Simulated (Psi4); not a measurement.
# ClH3PSi (SMILES P[SiH]Cl): UMP2/6-311+G(d,p) (density fitting, density fitting for correlation, sweep point 7)

We compute a single-point energy of ClH3PSi. 

The results are computed with Psi4 1.11.

## 1. The molecule

The species is ClH3PSi (6 atoms), typed as a doublet with charge 0. SMILES: `P[SiH]Cl`. Geometry: a GFN2-xTB relaxation, a rough one for these elements and not checked as a minimum.

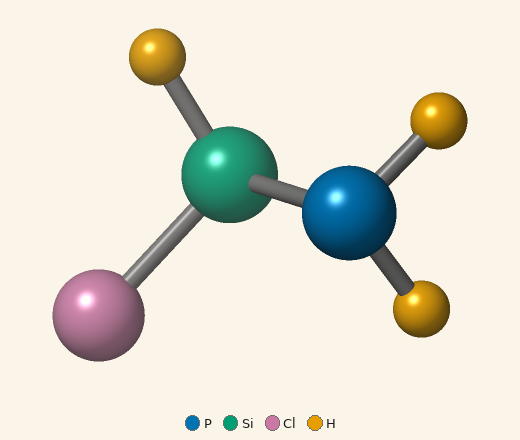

The structure, seen from a chosen angle (phosphorus blue, silicon teal, chlorine pink, hydrogen amber).

## 2. A single-point energy at UMP2/6-311+G(d,p) (density fitting, density fitting for correlation, sweep point 7)

File calc.dat:

```
memory 1.6 GB

molecule mol {
  0 2
  P     -0.416120     0.339600    -1.149360
  Si     0.362920    -0.132060     0.895920
  Cl     1.453060    -1.845610     0.820500
  H     -1.414820    -0.622100    -1.156700
  H     -1.279720     1.333820    -0.722090
  H      1.294660     0.926350     1.311730
  symmetry c1
}

set {
  basis           6-311+G**
  reference       uhf
  puream          true
  scf_type        df
  num_frozen_docc 15
  maxiter         150
}

e_tot, wfn = energy('mp2', return_wfn=True)
print_variables()
```

Started as:

```sh
psi4 calc.dat calc.out -n 1
```

calc.out:

```text
Psi4 1.11 release

   => Loading Basis Set <=

    Name: 6-311+G**
    Role: ORBITAL
    Keyword: BASIS

         ---------------------------------------------------------
                                   SCF
                              UHF Reference
                        1 Threads,   1525 MiB Core
         ---------------------------------------------------------

  ==> Geometry <==

    Molecular point group: c1
    Full point group: C1

    Geometry (in Angstrom), charge = 0, multiplicity = 2:

       Center              X                  Y                   Z               Mass
    ------------   -----------------  -----------------  -----------------  -----------------
         P           -0.897491356933     0.917918291759    -1.330760702828    30.973761998420
         SI          -0.118451356933     0.446258291759     0.714519297172    27.976926534650
         CL           0.971688643067    -1.267291708241     0.639099297172    34.968852682000
         H           -1.896191356933    -0.043781708241    -1.338100702828     1.007825032230
         H           -1.761091356933     1.912138291759    -0.903490702828     1.007825032230
         H            0.813288643067     1.504668291759     1.130329297172     1.007825032230

  Running in c1 symmetry.

[... 84 lines left out ...]
   @DF-UHF iter SAD: -1090.55334160871894   -1.09055e+03   0.00000e+00
[... 4 lines left out ...]
   @DF-UHF iter   5: -1090.94782791576654   -1.72503e-04   3.58943e-05 DIIS
[... 4 lines left out ...]
   @DF-UHF iter  10: -1090.94787557431027   -9.19326e-08   5.92869e-07 DIIS
[... 4 lines left out ...]
   @DF-UHF iter  15: -1090.94787559615907   -5.91172e-12   4.95069e-09 DIIS
[... 7 lines left out ...]
   @S   Expected:                5.000000000E-01
[... 50 lines left out ...]
    One-Electron Energy =               -1874.4877503344196157
[... 27 lines left out ...]
 Dipole Z            :          0.5797868           -0.3868542            0.1929326
[... 38 lines left out ...]
	 Correlation Energy        =      -0.3372674201359769 [Eh]
[... 9 lines left out ...]
	 SCS Total Energy          =   -1091.2865950782152140 [Eh]
[... 30 lines left out ...]
  "SCS-MP2 TOTAL ENERGY"                 =>   -1091.286595078215
[... 2 lines left out ...]
  Array Variable Map:
  ----------------------------------------------------------------------------
  "CURRENT DIPOLE"                       =>      -0.665087109455 ... 0.192932588063 1 by 3
  "SCF DIPOLE"                           =>      -0.665087109455 ... 0.192932588063 1 by 3
  "SCF TOTAL ENERGIES"                   =>   -1090.553341608719 ... -1090.947875596159 1 by 16

    Psi4 run time: 0:00:02.71
```

It took 4.8 s on 1 thread of Intel Xeon Platinum 8488C (Sapphire Rapids), shared host; peak memory 0.24 GiB.

## 3. Summary of results

At UMP2/6-311+G** (density fitting, density fitting for correlation, sweep point 7), 15 core orbitals frozen:

```
                                                  quantity           value
                                              total energy  -1091.28514 Eh
HOMO energy (Hartree–Fock orbitals) (highest over α and β)        -8.82 eV
 LUMO energy (Hartree–Fock orbitals) (lowest over α and β)         0.43 eV
              correlation energy (15 core orbitals frozen)      -337.3 mEh
                                                      ⟨S²⟩           0.758
```
